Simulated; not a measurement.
## BH₃ClF: geometry relaxation

BH₃ClF, computed with RKS PBE0/def2-SVP.

The input holds or restrains some coordinates. It belongs to a series of runs on one base structure; here: pulled along the bonds that form and break, towards end A.

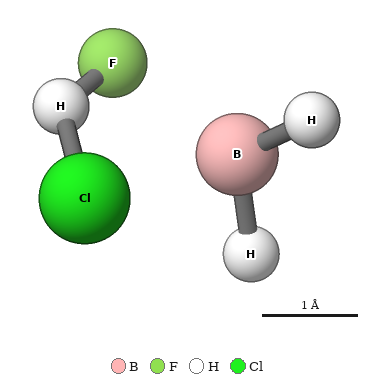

*The starting structure (ball-and-stick view, seen at a tilt).*

Key numbers:

| quantity | value |
| --- | --- |
| outcome | converged under the restraints of the input |
| total energy | −15951.1805 eV |
| mean-field energy | −15951.1805 eV |
| largest force (length of the vector) at the end, held atoms and coordinates included | 1.239 eV/Å |
| hardware | 1 thread of Arm Neoverse V1, 24 GiB of memory available, shared host |
| wall time | 13 s |
| peak memory | 0.13 GiB |

The input:
```yaml
crystal:
  periodic: [false, false, false]
  atoms:
    - { symbol: B, position_ang: [0.0, 0.0, 0.0] }
    - { symbol: F, position_ang: [0.0, 0.0, 1.67] }
    - { symbol: H, position_ang: [1.0305, 0.0, -0.595] }
    - { symbol: H, position_ang: [-1.0305, 0.0, -0.595] }
    - { symbol: Cl, position_ang: [0.0903, -2.0478, 0.6811] }
    - { symbol: H, position_ang: [0.047, -1.0669, 1.6505] }
basis:
  gaussian: { orbitals: def2-SVP }
hamiltonian:
  xc: pbe0
relax:
  f_tol: 0.15
  max_steps: 25
  restrain:
    - { distance: [0, 4], at: 3.06, k: 30.0 }
    - { distance: [5, 1], at: 2.12, k: 30.0 }
    - { distance: [0, 1], at: 1.32, k: 30.0 }
    - { distance: [5, 4], at: 1.37, k: 30.0 }
output:
  orbitals: {}
```

Command:
```bash
dft run input.yaml --threads 1 --pin off --max-ram 2048MiB --backend cpu --events-out ev --progress --plain --runs-dir out
```

Output:
```
The last accepted step is kept in [file] (removed where the run ends without a failure and the disk answers)
Engine: dft, aarch64-unknown-linux-gnu
Functional definition: PBE0
  parameter a = 0.25
  parameter kappa = 0.804
  parameter beta = 0.06672455060314922
  exchange = (1 - a)*pbe_x(kappa = kappa, mu = beta*pi^2/3) + a*exact_x
  correlation = pbe_c(beta = beta)
648 factors; integrals over basis functions are off by at most 3.2e-4 eV
mean field evaluation 1: about -15948.5522 eV, gradient 2.0e1 eV
mean field evaluation 2: about -15948.3987 eV, gradient 2.4e1 eV
mean field evaluation 4: about -15949.2358 eV, gradient 5.2e-1 eV
mean field evaluation 8: about -15949.2641 eV, gradient 4.8e-2 eV
mean field -15949.26411836 eV, -586.1246455503 hartree, gradient 1.1e-5 eV, S^2 0.000000; 0 other end points of the search recorded, 0 dependent functions left out
the calculation of the forces begins
reference -15949.26413748 eV, -586.1246462529 hartree; 17, 17 occupied and 44, 44 virtual orbitals, 648 factors
relax step   1: F+E_penalty+E_count = -15949.26411836 eV  Δ(F+E_penalty+E_count) = +0.000e0 eV  max|allowed force component| = 5.291e0 eV/Å  E_restraint = 30.58633368 eV  max|allowed force component, restraints' pulls added| = 3.681e1 eV/Å  Δτ_max = 0.0000 Å  (25 SCF iters, accepted)
  distance B 0 - Cl 4 = 2.1600 Å
  distance H 5 - F 1 = 1.0681 Å
  distance B 0 - F 1 = 1.6700 Å
  distance H 5 - Cl 4 = 1.3798 Å
these checks for a lower state are left out or cut short: starts, cluster_reference, orbital_swaps, neighbouring_geometries, increment
648 factors; integrals over basis functions are off by at most 3.4e-4 eV
mean field evaluation 16: about -15948.8925 eV, gradient 1.7e1 eV
mean field -15949.99477488 eV, -586.1514966822 hartree, gradient 9.1e-6 eV, S^2 0.000000; 0 other end points of the search recorded, 0 dependent functions left out
the calculation of the forces begins
reference -15949.99479463 eV, -586.1514974079 hartree; 17, 17 occupied and 44, 44 virtual orbitals, 648 factors
relax step   2: F+E_penalty+E_count = -15949.99477488 eV  Δ(F+E_penalty+E_count) = -7.307e-1 eV  max|allowed force component| = 2.964e0 eV/Å  E_restraint = 14.86912397 eV  max|allowed force component, restraints' pulls added| = 2.449e1 eV/Å  Δτ_max = 0.1949 Å  (34 SCF iters, accepted)
  distance B 0 - Cl 4 = 2.4726 Å
  distance H 5 - F 1 = 1.3579 Å
  distance B 0 - F 1 = 1.5744 Å
  distance H 5 - Cl 4 = 1.3953 Å
these checks for a lower state are left out or cut short: starts, cluster_reference, orbital_swaps, neighbouring_geometries, increment
648 factors; integrals over basis functions are off by at most 4.2e-4 eV
mean field -15950.58561875 eV, -586.1732097939 hartree, gradient 8.9e-6 eV, S^2 0.000000; 0 other end points of the search recorded, 0 dependent functions left out
the calculation of the forces begins
reference -15950.58563931 eV, -586.1732105493 hartree; 17, 17 occupied and 44, 44 virtual orbitals, 648 factors
relax step   3: F+E_penalty+E_count = -15950.58561875 eV  Δ(F+E_penalty+E_count) = -5.908e-1 eV  max|allowed force component| = 2.781e0 eV/Å  E_restraint = 4.61751362 eV  max|allowed force component, restraints' pulls added| = 1.361e1 eV/Å  Δτ_max = 0.1949 Å  (33 SCF iters, accepted)
  distance B 0 - Cl 4 = 2.7224 Å
  distance H 5 - F 1 = 1.6959 Å
  distance B 0 - F 1 = 1.4371 Å
  distance H 5 - Cl 4 = 1.3527 Å
these checks for a lower state are left out or cut short: starts, cluster_reference, orbital_swaps, neighbouring_geometries, increment
648 factors; integrals over basis functions are off by at most 5.4e-4 eV
mean field evaluation 32: about -15950.5724 eV, gradient 1.0e1 eV
mean field -15950.92233732 eV, -586.1855839729 hartree, gradient 1.2e-5 eV, S^2 0.000000; 0 other end points of the search recorded, 0 dependent functions left out
the calculation of the forces begins
reference -15950.92235849 eV, -586.1855847510 hartree; 17, 17 occupied and 44, 44 virtual orbitals, 648 factors
relax step   4: F+E_penalty+E_count = -15950.92233732 eV  Δ(F+E_penalty+E_count) = -3.367e-1 eV  max|allowed force component| = 2.260e0 eV/Å  E_restraint = 0.32322748 eV  max|allowed force component, restraints' pulls added| = 3.695e0 eV/Å  Δτ_max = 0.1981 Å  (27 SCF iters, accepted)
  distance B 0 - Cl 4 = 2.9459 Å
  distance H 5 - F 1 = 2.0400 Å
  distance B 0 - F 1 = 1.3102 Å
  distance H 5 - Cl 4 = 1.3249 Å
these checks for a lower state are left out or cut short: starts, cluster_reference, orbital_swaps, neighbouring_geometries, increment
648 factors; integrals over basis functions are off by at most 5.5e-4 eV
mean field -15951.11296823 eV, -586.1925895297 hartree, gradient 8.8e-6 eV, S^2 0.000000; 0 other end points of the search recorded, 0 dependent functions left out
the calculation of the forces begins
reference -15951.11298926 eV, -586.1925903027 hartree; 17, 17 occupied and 44, 44 virtual orbitals, 648 factors
relax step   5: F+E_penalty+E_count = -15951.11296823 eV  Δ(F+E_penalty+E_count) = -1.906e-1 eV  max|allowed force component| = 1.402e0 eV/Å  E_restraint = 0.03374281 eV  max|allowed force component, restraints' pulls added| = 1.889e0 eV/Å  Δτ_max = 0.1948 Å  (28 SCF iters, accepted)
  distance B 0 - Cl 4 = 3.0196 Å
  distance H 5 - F 1 = 2.1270 Å
  distance B 0 - F 1 = 1.3243 Å
  distance H 5 - Cl 4 = 1.3465 Å
these checks for a lower state are left out or cut short: starts, cluster_reference, orbital_swaps, neighbouring_geometries, increment
648 factors; integrals over basis functions are off by at most 5.3e-4 eV
mean field -15951.17947308 eV, -586.1950335380 hartree, gradient 1.3e-5 eV, S^2 0.000000; 0 other end points of the search recorded, 0 dependent functions left out
the calculation of the forces begins
reference -15951.17949434 eV, -586.1950343192 hartree; 17, 17 occupied and 44, 44 virtual orbitals, 648 factors
relax step   6: F+E_penalty+E_count = -15951.17947308 eV  Δ(F+E_penalty+E_count) = -6.650e-2 eV  max|allowed force component| = 1.010e0 eV/Å  E_restraint = 0.02416600 eV  max|allowed force component, restraints' pulls added| = 1.643e-1 eV/Å  Δτ_max = 0.1094 Å  (27 SCF iters, accepted)
  distance B 0 - Cl 4 = 3.0599 Å
  distance H 5 - F 1 = 2.1259 Å
  distance B 0 - F 1 = 1.3286 Å
  distance H 5 - Cl 4 = 1.3312 Å
these checks for a lower state are left out or cut short: starts, cluster_reference, orbital_swaps, neighbouring_geometries, increment
648 factors; integrals over basis functions are off by at most 5.2e-4 eV
mean field -15951.18045615 eV, -586.1950696652 hartree, gradient 2.0e-5 eV, S^2 0.000000; 0 other end points of the search recorded, 0 dependent functions left out
the calculation of the forces begins
reference -15951.18047743 eV, -586.1950704469 hartree; 17, 17 occupied and 44, 44 virtual orbitals, 648 factors
relax step   7: F+E_penalty+E_count = -15951.18045615 eV  Δ(F+E_penalty+E_count) = -9.831e-4 eV  max|allowed force component| = 9.950e-1 eV/Å  E_restraint = 0.02400663 eV  max|allowed force component, restraints' pulls added| = 2.883e-2 eV/Å  Δτ_max = 0.0192 Å  (23 SCF iters, accepted)
  distance B 0 - Cl 4 = 3.0599 Å
  distance H 5 - F 1 = 2.1232 Å
  distance B 0 - F 1 = 1.3262 Å
  distance H 5 - Cl 4 = 1.3306 Å
648 factors; integrals over basis functions are off by at most 5.2e-4 eV
mean field evaluation 64: about -15951.1501 eV, gradient 6.1e-1 eV
```

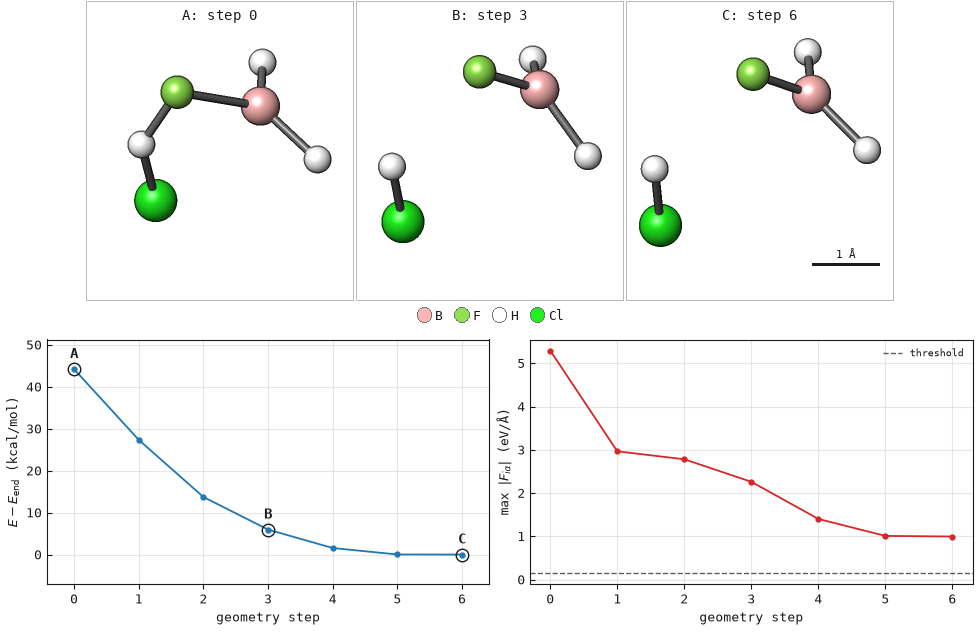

*Frames of the restrained relaxation (ball-and-stick view, seen at a tilt) above the curves, on which the letters mark them (the first geometry is step 0 here and step 1 in the log).*

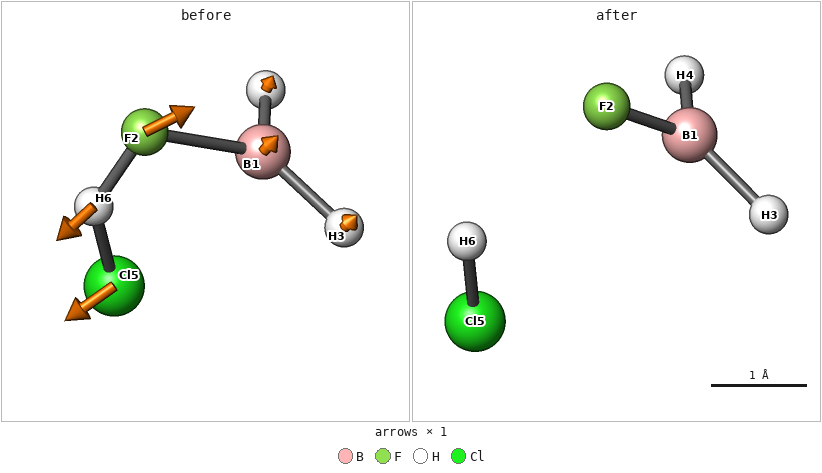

*Before (left) and after (right) the restrained relaxation, at one scale (ball-and-stick view, seen at a tilt). The orange arrows give the displacements, at true length.*

The atom that moves furthest after the best rigid fit is Cl5 (0.65 Å). By element the largest moves are Cl 0.65 Å, F 0.60 Å, H 0.56 Å, B 0.26 Å. Among the contacts that change: F2–H6 1.068 → 2.123 Å, B1–F2 1.670 → 1.326 Å, Cl5–H6 1.380 → 1.331 Å, B1–H3 1.190 → 1.206 Å. Bonds break: F2–H6 (1.07 → 2.12 Å). Among the angles that change: H3–B1–H4 120.0° → 124.9°, F2–B1–H3 120.0° → 117.5°. Over 6 geometry steps the energy falls by 44.2 kcal/mol. The largest force component goes from 5.3 to 1 eV/Å. (Atoms are counted from 1 in the order of the input.)

```
mean field -15951.18045615 eV, -586.1950696652 hartree, gradient 2.0e-5 eV, S^2 0.000000; 1 other end points of the search recorded, 0 dependent functions left out
the calculation of the forces begins
reference -15951.18047743 eV, -586.1950704469 hartree; 17, 17 occupied and 44, 44 virtual orbitals, 648 factors
Total energy: -15951.18047743 eV, -586.1950704469 hartree
Atom 0 at    -0.006757     0.263115    -0.030336 Å, force    -0.002536    -0.026690    -0.211128 eV/Å
Atom 1 at    -0.007949     0.436685     1.284411 Å, force    -0.003992     0.118226     0.181254 eV/Å
Atom 2 at     1.062057     0.251771    -0.589926 Å, force     0.005085     0.001531     0.000696 eV/Å
Atom 3 at    -1.076504     0.194552    -0.584558 Å, force    -0.001005    -0.000777     0.004725 eV/Å
Atom 4 at     0.095709    -2.638265     0.936407 Å, force    -0.022655     0.902748     0.762190 eV/Å
Atom 5 at     0.070744    -1.622559     1.795603 Å, force     0.025103    -0.995039    -0.737738 eV/Å
Dipole moment:    -0.002446     0.123282     0.074965 e Å
```

Trajectory as extended XYZ (Å, eV, eV/Å), 7 frames, from step=1 to step=7:
```
6
Properties=species:S:1:pos:R:3:forces:R:3 step=1 energy=-15949.26412
B     0.0000    0.0000    0.0000    0.1384  -3.0669   1.3304
F     0.0000    0.0000    1.6700   -0.2096   5.2914  -0.7426
H     1.0305    0.0000   -0.5950    0.5203   0.9704   0.5214
H    -1.0305    0.0000   -0.5950   -0.5443   0.8037   0.5626
Cl    0.0903   -2.0478    0.6811    0.0670  -3.4889  -2.8337
H     0.0470   -1.0669    1.6505    0.0281  -0.5098   1.1618
6
Properties=species:S:1:pos:R:3:forces:R:3 step=2 energy=-15949.99477
B    -0.0041    0.1300    0.0187    0.1581  -2.1853   2.2099
F    -0.0068    0.1609    1.5928   -0.0594   1.8077  -2.9640
H     1.0333    0.0144   -0.5859    0.2067   0.8406   0.6005
H    -1.0354    0.0124   -0.5864   -0.3237   0.7443   0.5620
Cl    0.0976   -2.2379    0.7235   -0.0362  -0.1097   0.2815
H     0.0527   -1.1945    1.6489    0.0545  -1.0976  -0.6900
6
Properties=species:S:1:pos:R:3:forces:R:3 step=3 energy=-15950.58562
B    -0.0080    0.2515    0.0489    0.1637  -2.0837   1.3793
F    -0.0135    0.3226    1.4842   -0.0143   0.9893  -2.7808
H     1.0311    0.0241   -0.5754   -0.1614   0.9688   0.7264
H    -1.0356    0.0214   -0.5771   -0.0055   0.8944   0.6422
Cl    0.1031   -2.3723    0.7662   -0.0459   0.5910   0.9444
H     0.0601   -1.3620    1.6647    0.0634  -1.3597  -0.9115
6
Properties=species:S:1:pos:R:3:forces:R:3 step=4 energy=-15950.92234
B    -0.0108    0.3349    0.0498    0.1298  -2.2600  -1.6084
F    -0.0183    0.4709    1.3529   -0.0046   0.8338   0.6294
H     1.0270    0.0630   -0.5579   -0.0969   0.9092   0.4781
H    -1.0367    0.0588   -0.5627   -0.0349   0.8547   0.4022
Cl    0.1084   -2.5073    0.8152   -0.0366   0.6008   0.7733
H     0.0676   -1.5350    1.7143    0.0431  -0.9384  -0.6747
6
Properties=species:S:1:pos:R:3:forces:R:3 step=5 energy=-15951.11297
B    -0.0099    0.2093    0.0188   -0.0851   0.7042  -0.7693
F    -0.0152    0.5255    1.3049   -0.0103  -0.2045   0.2974
H     1.0515    0.1966   -0.5593    0.0339  -0.2371   0.1460
H    -1.0717    0.1868   -0.5694    0.0660  -0.2496   0.2163
Cl    0.1139   -2.6688    0.9240   -0.0663   1.3886   0.8701
H     0.0687   -1.5641    1.6926    0.0617  -1.4017  -0.7604
6
Properties=species:S:1:pos:R:3:forces:R:3 step=6 energy=-15951.17947
B    -0.0077    0.2668   -0.0253   -0.0338  -0.1006  -0.1817
F    -0.0112    0.4468    1.2911    0.0040   0.1132   0.0511
H     1.0608    0.2327   -0.5877   -0.0156   0.0402   0.0464
H    -1.0775    0.1952   -0.5851    0.0444   0.0337   0.0538
Cl    0.1039   -2.6376    0.9313   -0.0351   0.9231   0.7715
H     0.0690   -1.6187    1.7874    0.0361  -1.0096  -0.7412
6
Properties=species:S:1:pos:R:3:forces:R:3 step=7 energy=-15951.18046
B    -0.0068    0.2631   -0.0303   -0.0025  -0.0267  -0.2111
F    -0.0079    0.4367    1.2844   -0.0040   0.1182   0.1813
H     1.0621    0.2518   -0.5899    0.0051   0.0015   0.0007
H    -1.0765    0.1946   -0.5846   -0.0010  -0.0008   0.0047
Cl    0.0957   -2.6383    0.9364   -0.0227   0.9027   0.7622
H     0.0707   -1.6226    1.7956    0.0251  -0.9950  -0.7377
```

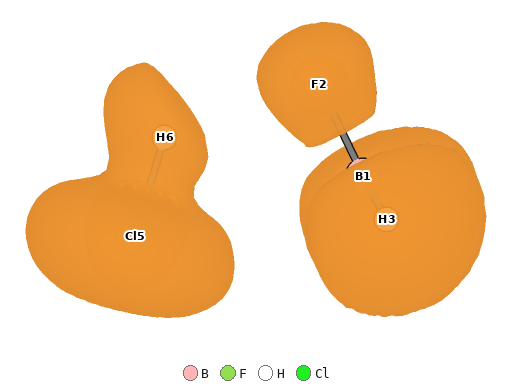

*Isosurface of the electron localisation function at 0.75 (orange), seen face on. Core shells and regions of very low density are left out.*

Values along some short contacts: B1···Cl5 (3.06 Å): the ELF is only about 0.10 between them; a non-bonded, intermolecular contact.

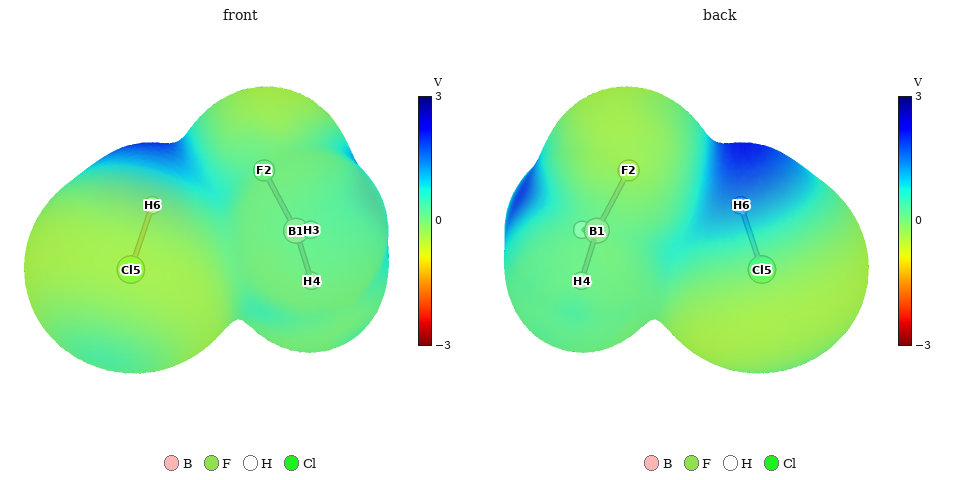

*The electrostatic potential painted on the density surface at 0.002 e/bohr³, seen at a tilt and from behind; red is negative and blue positive.*

A positive charge is drawn to the negative regions and a negative charge to the positive ones.

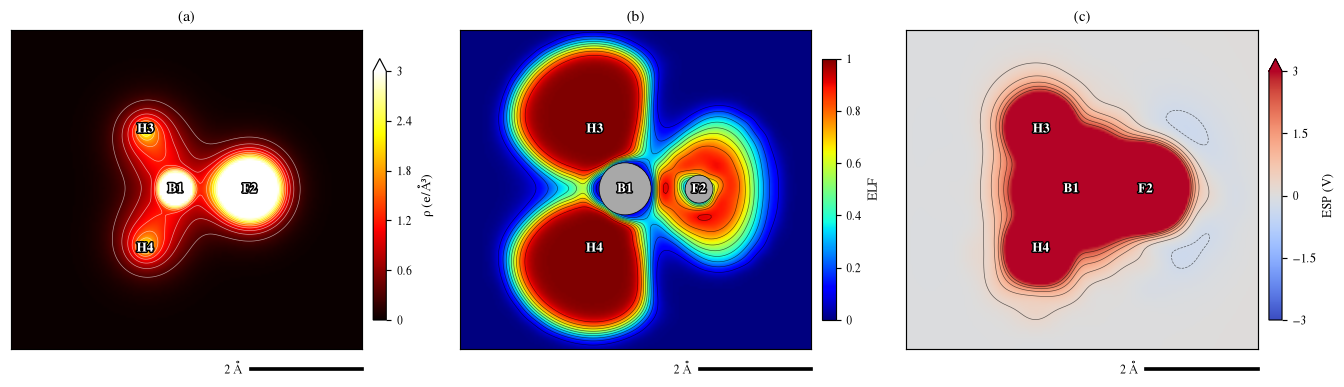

*(a) electron density; (b) electron localisation function; (c) electrostatic potential on the plane of atoms F2, B1 and H3. Grey discs, where drawn, cover atomic cores.*

Atoms in the plane: B, F and H. B–F (1.33 Å): ρ is about 2.2 e/Å³ halfway; the ELF peaks at about 0.90 between the atoms, which marks a polar covalent bond.
